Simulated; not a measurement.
## Dielectric response of SrTe (110) films

How well do thin rocksalt SrTe (110) films screen a perpendicular field?

Calculated with an electronic-structure code; plane-wave DFT, PBEsol, built-in PAW.

**1. The structure**

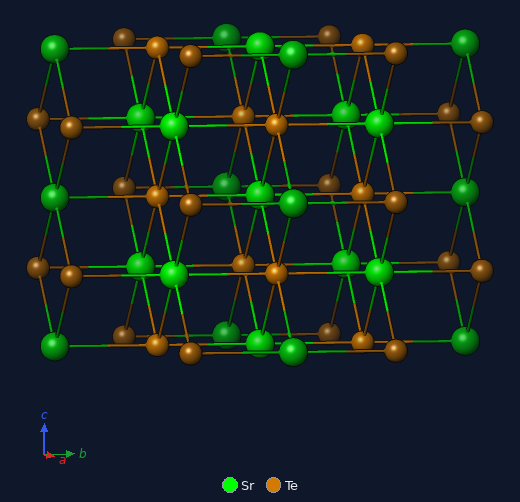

The starting structure, seen from the side, with the c axis up (strontium green, tellurium orange). Some periodic images of atoms are drawn too.

The cell holds 10 atoms: 5 Sr and 5 Te. Its edges and angles: a = 4.709 Å, b = 6.660 Å, c = 27.419 Å, α = 90.0°, β = 90.0°, γ = 90.0°. It derives from SrTe (rocksalt SrTe). Vacuum lies along c.

**2. Relaxing the slab, 10 atoms, units 5**

The structure is relaxed first, because levels and dipoles at a surface follow the positions of the outer atoms.

input.yaml

```yaml
crystal:
  lattice:
    - [4.70933116, 0.0, 0.0]
    - [0.0, 6.66, 0.0]
    - [0.0, 0.0, 27.4186623254]
  atoms:
    - { symbol: Sr, position: [0.5, 0.5, 0.3282435844] }
    - { symbol: Te, position: [0.5, 0.0, 0.3282435844] }
    - { symbol: Sr, position: [0.0, 0.0, 0.4141217922] }
    - { symbol: Te, position: [0.0, 0.5, 0.4141217922] }
    - { symbol: Sr, position: [0.5, 0.5, 0.5] }
    - { symbol: Te, position: [0.5, 0.0, 0.5] }
    - { symbol: Sr, position: [0.0, 0.0, 0.5858782078] }
    - { symbol: Te, position: [0.0, 0.5, 0.5858782078] }
    - { symbol: Sr, position: [0.5, 0.5, 0.6717564156] }
    - { symbol: Te, position: [0.5, 0.0, 0.6717564156] }
kpoints:
  mp_grid: { grid: [6, 4, 1] }
hamiltonian:
  xc: pbesol
scf:
  occupations: { method: fixed }
  convergence: { dr2_threshold: 1.0e-09 }
efield:
  axis: 3
  dipole_correction: true
  ramp_position: 0.97
  ramp_width: 0.06
relax:
  f_tol: 0.003
  max_steps: 100
output:
  eigenvalues: true
  write_potential: true
  write_density: true
  volumetric_format: npy
```

Started as:

```
$ dft run input.yaml --threads 4 --pin off --max-ram 12288MiB --backend cpu --events-out ev --progress --plain --runs-dir out
```

Numbers of over 12 decimals in the logs are rounded to 6 here.

The program printed:

```text
Engine: dft, aarch64-unknown-linux-gnu
Pseudopotentials: kind: paw
Pseudopotential: Sr, paw, valence charge 10, recommended cutoff 420 eV (normal), Sr.paw
Pseudopotential: Te, paw, valence charge 16, recommended cutoff 420 eV (normal), Te.paw
Functional definition: PBEsol
  exchange = pbesol_x
  correlation = pbesol_c
Crystal: 10 atoms, lattice volume = 859.963 Å³
Basis set: ecut = 420 eV, 16807 PW (Γ), exchange–correlation on 64×90×384 points (8 copies of the dense FFT grid, shifted against one another)
Bands: 78, of which v1, the nominal top of the filled ones, is band 65 counted from 1 (64 counted from 0)
Symmetry: 4 space group operations
k-points: 12 of 24
Non-local potential: Sr, projectors of the file, l = 0: 3, l = 1: 2, l = 2: 2
Non-local potential: Te, projectors of the file, l = 0: 2, l = 1: 2, l = 2: 2, l = 3: 2
PAW form: soft (Blöchl's): semilocal exchange-correlation on the pseudo side does not see the compensation charge
PAW frozen core: Sr, regenerated for the run's functional, and the local potential with it (the file was generated under x = pbe(κ = 0.804, μ = 0.219515), c = pbe(β = 0.066725))
PAW frozen core: Te, regenerated for the run's functional, and the local potential with it (the file was generated under x = pbe(κ = 0.804, μ = 0.219515), c = pbe(β = 0.066725))
PAW one-centre angular grid: Sr, 110 points (default); XC on 64 Gauss nodes
PAW one-centre angular grid: Te, 590 points (default); XC on 64 Gauss nodes
Initial density: superposition of atomic densities (neutral atoms: chi_scale 0, normalization atom), corrected by the library's trained network
Initial wavefunctions: pseudopotential atomic-orbital guess
Functional: x = pbesol(κ = 0.804, μ = 0.123457), c = pbesol(β = 0.046)
SCF iter   1: F=—  HF=-51983.295661 eV  |F-HF|=—  |Δ(HF+E_count)|=         —  Δρ=1.21e-3  dr2=1.94e-2  ethr=1.77e-3  p=0.000 e·Å  D=9.66e-14 V/Å  ΔV_dip=-0.00 eV  dr2_dipole=6.16e-12  V_vac-E_F(+/−)=3.65/3.65 eV  ⟨swp⟩=7.3  Hψ=3712  notcnv=0  defer=129
efield: sawtooth ramp at fractional position 0.9700 (set: `efield.ramp_position`, or a place that a band, a saddle search or an elastic batch's reference lends), width 0.0600; the density the first Hamiltonian is built on has a dipole p = 0.000 e·Å; the dipole correction subtracts the counter field D = 9.66e-14 V/Å, which shifts the + side's vacuum level by -0.00 eV against the − side's; the planar-averaged density in the ramp window peaks in size at 2.0e-6 e/Å³
preconditioner: auto → Resta (q_TF=auto, 1.991 Å⁻¹)  ε∞=2.4  [insulator: Δε(μ)=1.241 eV  Ē_g=6.882 eV  n_scr=118 (ndim 8)  ℏωp=8.0 eV  f_vac=0.530  ε∞_Penn≈2.4  vacuum switching on, ρ_ref=3.4e-3 e/Å³]
SCF iter   2: F=—  HF=-51983.299837 eV  |F-HF|=—  |Δ(HF+E_count)|=   4.18e-3  Δρ=6.11e-4  dr2=3.61e-3  ethr=1.49e-5  p=0.000 e·Å  D=3.83e-7 V/Å  ΔV_dip=-0.00 eV  dr2_dipole=4.43e-11  V_vac-E_F(+/−)=3.63/3.63 eV  ⟨swp⟩=4.9  Hψ=2084  notcnv=0  defer=134
density mixer auto → msr1: gapped (density of states about μ 0.09 of a free-electron gas's, 118 screened modes)
SCF iter   3: F=—  HF=-51983.301750 eV  |F-HF|=—  |Δ(HF+E_count)|=   1.91e-3  Δρ=2.02e-4  dr2=9.64e-4  ethr=2.77e-6  p=-0.000 e·Å  D=-1.23e-6 V/Å  ΔV_dip=0.00 eV  dr2_dipole=1.42e-10  V_vac-E_F(+/−)=3.65/3.65 eV  ⟨swp⟩=4.0  Hψ=1340  notcnv=0  defer=132
SCF iter   4: F=—  HF=-51983.301871 eV  |F-HF|=—  |Δ(HF+E_count)|=   1.21e-4  Δρ=7.95e-5  dr2=9.69e-5  ethr=7.42e-7  p=0.000 e·Å  D=4.56e-7 V/Å  ΔV_dip=-0.00 eV  dr2_dipole=2.46e-11  V_vac-E_F(+/−)=3.64/3.64 eV  ⟨swp⟩=3.1  Hψ=1080  notcnv=0  defer=132
SCF iter   5: F=—  HF=-51983.301922 eV  |F-HF|=—  |Δ(HF+E_count)|=   5.12e-5  Δρ=2.05e-5  dr2=5.51e-6  ethr=7.45e-8  p=-0.000 e·Å  D=-2.81e-7 V/Å  ΔV_dip=0.00 eV  dr2_dipole=8.35e-12  V_vac-E_F(+/−)=3.64/3.64 eV  ⟨swp⟩=2.0  Hψ=1107  notcnv=0  defer=132
SCF iter   6: F=—  HF=-51983.302177 eV  |F-HF|=—  |Δ(HF+E_count)|=   2.55e-4  Δρ=6.34e-6  dr2=3.93e-7  ethr=4.24e-9  p=0.000 e·Å  D=3.47e-7 V/Å  ΔV_dip=-0.00 eV  dr2_dipole=1.21e-11  V_vac-E_F(+/−)=3.64/3.64 eV  ⟨swp⟩=2.0  Hψ=1337  notcnv=0  defer=132
SCF iter   7: F=—  HF=-51983.302178 eV  |F-HF|=—  |Δ(HF+E_count)|=   6.85e-7  Δρ=1.74e-6  dr2=5.14e-8  ethr=3.02e-10  p=-0.000 e·Å  D=-6.61e-7 V/Å  ΔV_dip=0.00 eV  dr2_dipole=4.51e-11  V_vac-E_F(+/−)=3.64/3.64 eV  ⟨swp⟩=2.1  Hψ=1392  notcnv=0  defer=132
SCF iter   8: F=—  HF=-51983.302178 eV  |F-HF|=—  |Δ(HF+E_count)|=   3.15e-8  Δρ=4.74e-7  dr2=2.83e-9  ethr=3.96e-11  p=0.000 e·Å  D=6.43e-7 V/Å  ΔV_dip=-0.00 eV  dr2_dipole=4.51e-11  V_vac-E_F(+/−)=3.64/3.64 eV  ⟨swp⟩=2.0  Hψ=1419  notcnv=0  defer=132
SCF iter   9: F=-51983.302178 eV  HF=-51983.302178 eV  |F-HF|=4.29e-10  |Δ(HF+E_count)|=   3.89e-9  Δρ=1.49e-7  dr2=5.47e-10  ethr=1.00e-12  p=-0.000 e·Å  D=-1.28e-6 V/Å  ΔV_dip=0.00 eV  dr2_dipole=1.95e-10  V_vac-E_F(+/−)=3.64/3.64 eV  ⟨swp⟩=33.5  Hψ=10409  notcnv=0
SCF 1 converged in 9 iterations: F = -51983.302178 eV  dr2 = 5.47e-10
  greatest PAW one-centre occupation: 0.998 electrons in one spin orbital (limit 2), on the Te atom at site 3 (counted from 0), in its partial waves of l = 2
relax step   1: F+E_penalty+E_count = -51983.30217819 eV  Δ(F+E_penalty+E_count) = +0.000e0 eV  max|allowed force component| = 7.348e-1 eV/Å  Δτ_max = 0.0000 Å  (9 SCF iters, accepted)
Initial density: handed on by an earlier stage of this run
Initial wavefunctions: those handed on with the density
iter 1 solved again at ethr=4.46e-5 eV; its pass at ethr=3.10e-3 eV (dr2=5.79e-2 eV) is discarded
SCF iter   1: F=—  HF=-51983.462916 eV  |F-HF|=—  |Δ(HF+E_count)|=         —  Δρ=2.23e-3  dr2=6.53e-2  ethr=4.46e-5  p=-0.000 e·Å  D=-1.28e-6 V/Å  ΔV_dip=0.00 eV  dr2_dipole=5.01e-10  V_vac-E_F(+/−)=3.71/3.71 eV  ⟨swp⟩=2.6  Hψ=3561  notcnv=0  defer=129
efield: sawtooth ramp at fractional position 0.9700 (set: `efield.ramp_position`, or a place that a band, a saddle search or an elastic batch's reference lends), width 0.0600; the density the first Hamiltonian is built on has a dipole p = -0.000 e·Å; the dipole correction subtracts the counter field D = -1.28e-6 V/Å, which shifts the + side's vacuum level by +0.00 eV against the − side's; the planar-averaged density in the ramp window peaks in size at 2.3e-6 e/Å³
preconditioner: auto → Resta (q_TF=auto, 1.991 Å⁻¹)  ε∞=2.4  [insulator: Δε(μ)=1.409 eV  Ē_g=6.803 eV  n_scr=118 (ndim 8)  ℏωp=8.0 eV  f_vac=0.540  ε∞_Penn≈2.4  vacuum switching on, ρ_ref=3.4e-3 e/Å³]
[...]
SCF iter   6: F=—  HF=-51983.500385 eV  |F-HF|=—  |Δ(HF+E_count)|=   2.47e-4  Δρ=9.41e-6  dr2=9.35e-7  ethr=5.83e-9  p=-0.000 e·Å  D=-1.67e-7 V/Å  ΔV_dip=0.00 eV  dr2_dipole=1.12e-14  V_vac-E_F(+/−)=4.08/4.08 eV  ⟨swp⟩=2.1  Hψ=1588  notcnv=0  defer=114  κ⁻¹=3.1e-5(r=5)
SCF iter   7: F=—  HF=-51983.500387 eV  |F-HF|=—  |Δ(HF+E_count)|=   1.85e-6  Δρ=2.94e-6  dr2=8.97e-8  ethr=7.20e-10  p=-0.000 e·Å  D=-1.47e-7 V/Å  ΔV_dip=0.00 eV  dr2_dipole=4.20e-14  V_vac-E_F(+/−)=4.08/4.08 eV  ⟨swp⟩=2.0  Hψ=1273  notcnv=0  defer=116  κ⁻¹=2.8e-6(r=6)
SCF iter   8: F=—  HF=-51983.500387 eV  |F-HF|=—  |Δ(HF+E_count)|=   1.90e-7  Δρ=9.71e-7  dr2=7.10e-9  ethr=6.90e-11  p=-0.000 e·Å  D=-1.91e-7 V/Å  ΔV_dip=0.00 eV  dr2_dipole=1.53e-14  V_vac-E_F(+/−)=4.08/4.08 eV  ⟨swp⟩=2.1  Hψ=1514  notcnv=0  defer=116  κ⁻¹=1.8e-7(r=7)
SCF iter   9: F=-51983.500387 eV  HF=-51983.500387 eV  |F-HF|=1.62e-9  |Δ(HF+E_count)|=   1.96e-8  Δρ=2.52e-7  dr2=5.20e-10  ethr=1.00e-12  p=-0.000 e·Å  D=-1.64e-7 V/Å  ΔV_dip=0.00 eV  dr2_dipole=6.66e-16  V_vac-E_F(+/−)=4.08/4.08 eV  ⟨swp⟩=22.0  Hψ=7730  notcnv=0
SCF 3 converged in 9 iterations: F = -51983.500387 eV  dr2 = 5.20e-10
relax step   3: F+E_penalty+E_count = -51983.50038680 eV  Δ(F+E_penalty+E_count) = -9.690e-3 eV  max|allowed force component| = 2.081e-2 eV/Å  Δτ_max = 0.0696 Å  (9 SCF iters, accepted)
SCF iter   1: F=—  HF=-51983.500374 eV  |F-HF|=—  |Δ(HF+E_count)|=         —  Δρ=1.51e-4  dr2=3.01e-4  ethr=4.11e-6  p=-0.000 e·Å  D=-1.64e-7 V/Å  ΔV_dip=0.00 eV  dr2_dipole=1.18e-12  V_vac-E_F(+/−)=4.08/4.08 eV  ⟨swp⟩=4.9  Hψ=1686  notcnv=0  defer=132
efield: sawtooth ramp at fractional position 0.9700 (set: `efield.ramp_position`, or a place that a band, a saddle search or an elastic batch's reference lends), width 0.0600; the density the first Hamiltonian is built on has a dipole p = -0.000 e·Å; the dipole correction subtracts the counter field D = -1.64e-7 V/Å, which shifts the + side's vacuum level by +0.00 eV against the − side's; the planar-averaged density in the ramp window peaks in size at 6.6e-7 e/Å³
preconditioner: auto → Resta (q_TF=auto, 1.991 Å⁻¹)  ε∞=2.4  [insulator: Δε(μ)=1.391 eV  Ē_g=6.798 eV  n_scr=118 (ndim 8)  ℏωp=8.0 eV  f_vac=0.542  ε∞_Penn≈2.4  vacuum switching on, ρ_ref=3.4e-3 e/Å³]
SCF iter   2: F=—  HF=-51983.500390 eV  |F-HF|=—  |Δ(HF+E_count)|=   1.64e-5  Δρ=7.65e-5  dr2=5.94e-5  ethr=2.31e-7  p=-0.000 e·Å  D=-8.42e-9 V/Å  ΔV_dip=0.00 eV  dr2_dipole=8.93e-14  V_vac-E_F(+/−)=4.08/4.08 eV  ⟨swp⟩=2.0  Hψ=1248  notcnv=0  defer=132  κ⁻¹=1.0e0(r=1)
density mixer auto → broyden: gapped, where msr1 would fit the directions that read negative (density of states about μ 0.09 of a free-electron gas's, 118 screened modes)
SCF iter   3: F=—  HF=-51983.500396 eV  |F-HF|=—  |Δ(HF+E_count)|=   5.47e-6  Δρ=4.08e-5  dr2=1.90e-5  ethr=4.57e-8  p=0.000 e·Å  D=3.35e-8 V/Å  ΔV_dip=-0.00 eV  dr2_dipole=2.69e-14  V_vac-E_F(+/−)=4.08/4.08 eV  ⟨swp⟩=2.0  Hψ=995  notcnv=0  defer=132  κ⁻¹=9.4e-2(r=2)
SCF iter   4: F=—  HF=-51983.500401 eV  |F-HF|=—  |Δ(HF+E_count)|=   5.26e-6  Δρ=9.14e-6  dr2=1.42e-6  ethr=1.46e-8  p=0.000 e·Å  D=1.71e-9 V/Å  ΔV_dip=-0.00 eV  dr2_dipole=7.73e-16  V_vac-E_F(+/−)=4.08/4.08 eV  ⟨swp⟩=2.5  Hψ=1272  notcnv=0  defer=128  κ⁻¹=5.2e-3(r=3)
SCF iter   5: F=—  HF=-51983.500641 eV  |F-HF|=—  |Δ(HF+E_count)|=   2.40e-4  Δρ=2.83e-6  dr2=1.19e-7  ethr=1.09e-9  p=0.000 e·Å  D=3.91e-9 V/Å  ΔV_dip=-0.00 eV  dr2_dipole=3.20e-16  V_vac-E_F(+/−)=4.07/4.07 eV  ⟨swp⟩=2.0  Hψ=1515  notcnv=0  defer=120  κ⁻¹=6.5e-4(r=4)
SCF iter   6: F=—  HF=-51983.500641 eV  |F-HF|=—  |Δ(HF+E_count)|=   2.07e-7  Δρ=1.33e-6  dr2=1.86e-8  ethr=9.13e-11  p=0.000 e·Å  D=8.45e-9 V/Å  ΔV_dip=-0.00 eV  dr2_dipole=1.91e-15  V_vac-E_F(+/−)=4.07/4.07 eV  ⟨swp⟩=2.0  Hψ=1275  notcnv=0  defer=120  κ⁻¹=6.4e-5(r=5)
SCF iter   7: F=—  HF=-51983.500641 eV  |F-HF|=—  |Δ(HF+E_count)|=   4.16e-8  Δρ=4.02e-7  dr2=1.21e-9  ethr=1.43e-11  p=-0.000 e·Å  D=-3.22e-9 V/Å  ΔV_dip=0.00 eV  dr2_dipole=2.68e-14  V_vac-E_F(+/−)=4.07/4.07 eV  ⟨swp⟩=2.0  Hψ=1514  notcnv=0  defer=120  κ⁻¹=4.4e-6(r=6)
SCF iter   8: F=-51983.500641 eV  HF=-51983.500641 eV  |F-HF|=5.17e-10  |Δ(HF+E_count)|=   3.51e-9  Δρ=1.19e-7  dr2=1.37e-10  ethr=1.00e-12  p=0.000 e·Å  D=3.00e-8 V/Å  ΔV_dip=-0.00 eV  dr2_dipole=4.60e-14  V_vac-E_F(+/−)=4.07/4.07 eV  ⟨swp⟩=18.8  Hψ=7078  notcnv=0
SCF 4 converged in 8 iterations: F = -51983.500641 eV  dr2 = 1.37e-10
relax step   4: F+E_penalty+E_count = -51983.50064128 eV  Δ(F+E_penalty+E_count) = -2.545e-4 eV  max|allowed force component| = 1.833e-3 eV/Å  Δτ_max = 0.0105 Å  (8 SCF iters, accepted)
SCF converged after 8 iterations
Stability not checked: this state was not tested for a lower state beside it, because the mixer in use, unlike msr1, does not test its closes by its own steps (another_mixer; see scf.mixing.algorithm and scf.lower_state_search)
Free energy (F): -51983.500641 eV
Harris-Foulkes:  -51983.500641 eV  (|F-HF|=5.17e-10)
Internal energy: -51983.500641 eV  (E = F + TS)
E sigma→0 (E₀):  -51983.500641 eV
Fermi energy:    0.715747 eV
Dipole field:    D = -0.000000 V/Å  (p = -0.000001 e·Å, saw-weighted, corrected)
Work function:   Φ+ = 4.0735 eV   Φ− = 4.0735 eV
Levels:          The Fermi level and band energies are counted from a zero that moves with the ramp; work functions are not
--- Per-component energies (eV) ---
  E_band       = -2687.497431
  E_kinetic    = 2129.078793
  E_local      = -86563.525833  (includes V_loc(G=0)·N_el)
  E_nonlocal   = -520.671716
  E_hartree    = 42856.303292
  E_xc         = -1475.722033
  E_vxc        = -1329.309859  (∫ρ·V_xc dr)
  E_paw        = -36149.479415  (= ΣΔE_a)
  E_vpaw       = -2115.673312  (= ΣTr[D̂ρ^β])
  E_aug_tail   = -0.000903  (compensation charges beyond the density's cutoff)
  E_efield     = 0.000000  (sawtooth field / dipole correction)
  E_vefield    = 0.000000  (∫n·V_field dr)
  E_ewald      = 27737.971360
  E_core_change = 2.545813  (= ΣΔE_core)
  E_smearing   = -0.000000  (= −TS)
  E_closure    = -0.000000  (closes the sum)
  Σ components = -51983.500641   (vs F -51983.500641, Δ=0.00e0)
--- Forces (eV/Å), atoms counted from 1 ---
  atom   1  Sr     0.00000000     0.00000000    -0.00034194
  atom   2  Te     0.00000000     0.00000000     0.00183351
  atom   3  Sr     0.00000000     0.00000000    -0.00073252
  atom   4  Te     0.00000000     0.00000000    -0.00089835
  atom   5  Sr     0.00000000     0.00000000    -0.00000111
  atom   6  Te     0.00000000     0.00000000     0.00000050
  atom   7  Sr     0.00000000     0.00000000     0.00073174
  atom   8  Te     0.00000000     0.00000000     0.00089898
  atom   9  Sr     0.00000000     0.00000000     0.00034253
  atom  10  Te     0.00000000     0.00000000    -0.00183321
  max |Σ_I F_I| component: 1.32e-7 eV/Å
--- Band table (eV; the first three rows and the last of 12) ---
  k-point 0: bands = [... 61 lower, 0.1599, 0.3106, 0.5652, 0.7157, 2.1061, 2.4548, 2.8841, 3.2519, ... 9 higher]
  k-point 1: bands = [... 61 lower, -0.1498, 0.2603, 0.4964, 0.6144, 2.1949, 2.7719, 2.9769, 3.2594, ... 9 higher]
  k-point 2: bands = [... 61 lower, -0.1778, 0.2109, 0.4338, 0.5278, 2.2699, 2.9725, 3.0696, 3.2776, ... 9 higher]
  k-point 11: bands = [... 61 lower, -0.4867, -0.4362, -0.0870, -0.0035, 3.1345, 3.1646, 3.9516, 4.0027, ... 9 higher]
--- Relaxed structure (4 steps of the walk, 4 accepted, 0 SCFs on fresh bases) ---
  F+E_penalty+E_count = -51983.50064128 eV   max|allowed force component| = 1.833e-3 eV/Å
  atoms:
    - { symbol: Sr, position: [0.5, 0.5, 0.337505] }
    - { symbol: Te, position: [0.5, 0.0, 0.329025] }
    - { symbol: Sr, position: [0.0, 0.0, 0.411884] }
    - { symbol: Te, position: [0.0, 0.5, 0.415590] }
    - { symbol: Sr, position: [0.5, 0.5, 0.500000] }
    - { symbol: Te, position: [0.5, 0.0, 0.500000] }
    - { symbol: Sr, position: [0.0, 0.0, 0.588116] }
    - { symbol: Te, position: [0.0, 0.5, 0.584410] }
    - { symbol: Sr, position: [0.5, 0.5, 0.662495] }
    - { symbol: Te, position: [0.5, 0.0, 0.670975] }
```

Wall time 2.1 min (4 threads of Arm Neoverse V1, shared host); peak memory 1.9 GiB.

The steps of the relaxation:

| step | energy less that of the first step (eV) | largest force component (eV/Å) |
| --- | --- | --- |
| 1 | 0.0000 | 0.7348 |
| 2 | -0.1885 | 0.0977 |
| 3 | -0.1982 | 0.0208 |
| 4 | -0.1985 | 0.0018 |

The run keeps the 4 symmetry operations that it works with, so distortions that break them were not tested.

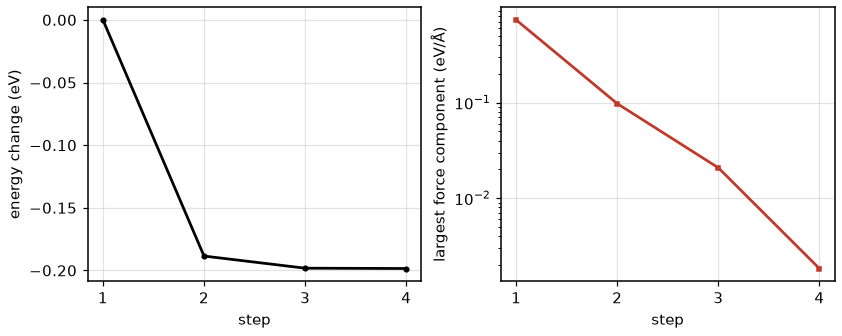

Energy and largest force along the relaxation.

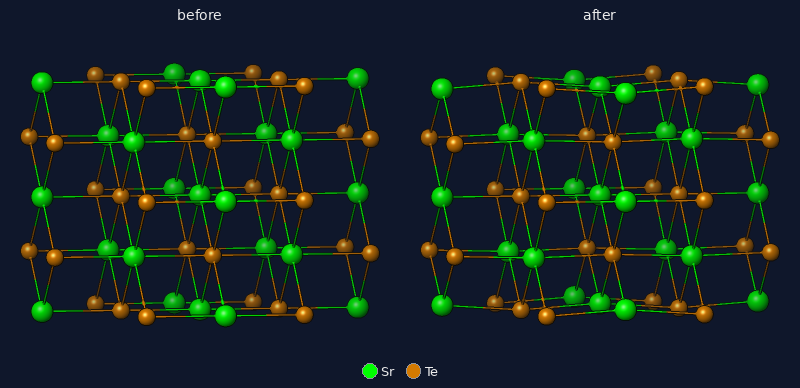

Before and after, at one scale.

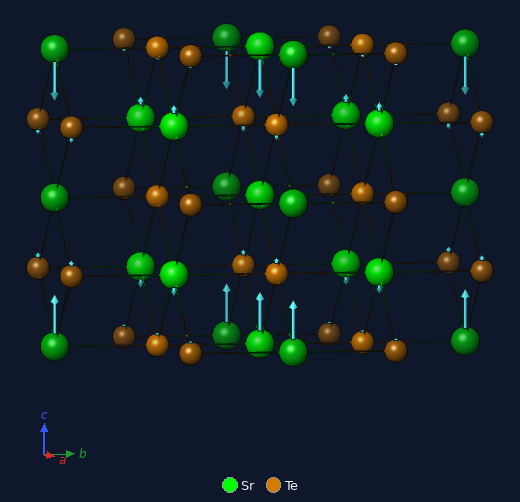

Displacements in the relaxation, exaggerated; the longest in the cell stands for 0.25 Å. Some periodic images of atoms are drawn too.

The atoms that moved most (Å):

| atom | dx | dy | dz | length |
| --- | --- | --- | --- | --- |
| Sr9 | 0.000 | 0.000 | -0.254 | 0.254 |
| Sr1 | 0.000 | 0.000 | 0.254 | 0.254 |
| Sr7 | 0.000 | 0.000 | 0.061 | 0.061 |
| Sr3 | 0.000 | 0.000 | -0.061 | 0.061 |
| Te8 | 0.000 | 0.000 | -0.040 | 0.040 |
| Te4 | 0.000 | 0.000 | 0.040 | 0.040 |
| Te10 | 0.000 | 0.000 | -0.021 | 0.021 |
| Te2 | 0.000 | 0.000 | 0.021 | 0.021 |

Numbers from this step:

```yaml
gap_on_the_k_mesh: 1.390 eV
dipole_along_the_normal: -5.18e-7 e·Å
ionisation_energy_upper_face: 4.073 eV
electron_affinity_upper_face: 2.683 eV
```

Running mean over 2.355 Å of the planar mean; the ramp of the sawtooth is left out. Electron's electrostatic potential energy less the highest filled level against z:

| z (Å) | electron's electrostatic potential energy less the highest filled level (eV) |
| --- | --- |
| 4 | 4.07 |
| 6 | 4.02 |
| 8 | 0.782 |
| 10 | -3.41 |
| 12 | -2.50 |
| 14 | -2.51 |
| 16 | -2.66 |
| 18 | -2.69 |
| 20 | 2.67 |
| 22 | 4.06 |
| 24 | 4.07 |

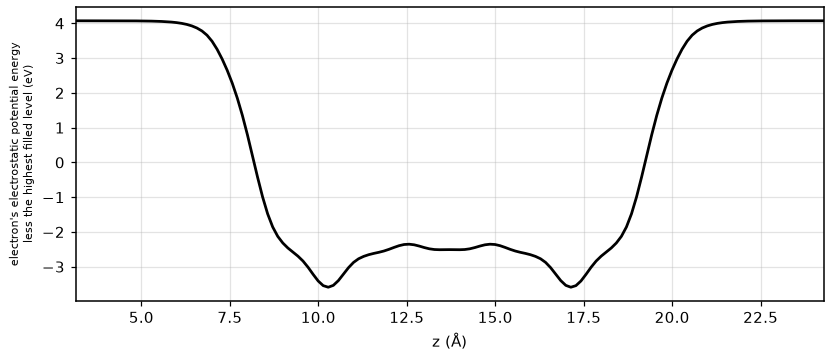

Electron's electrostatic potential energy less the highest filled level against z.

The relaxation took 4 steps and lowered the energy by 0.20 eV; the largest force on the free atoms ends at 0.0018 eV/Å.

The gap is 1.39 eV, with the valence edge 4.07 eV and the conduction edge 2.68 eV under the upper vacuum level.

[end of part 1 of 4]

[Logs are printed without paths, hosts, clocks, repeated set-up lines and the standing remarks that a program may print on its own settings, such as how far it seeks lower states.]

[Hosts, paths, dates, database ids (printed as entryN), source tags and the programs' standing remarks are cut or masked in the printed files.]

[Maps of the electrostatic potential energy from the program leave out the sawtooth potential of an applied field or a dipole correction, so their vacuum need not be flat; planar profiles and work functions include it.]
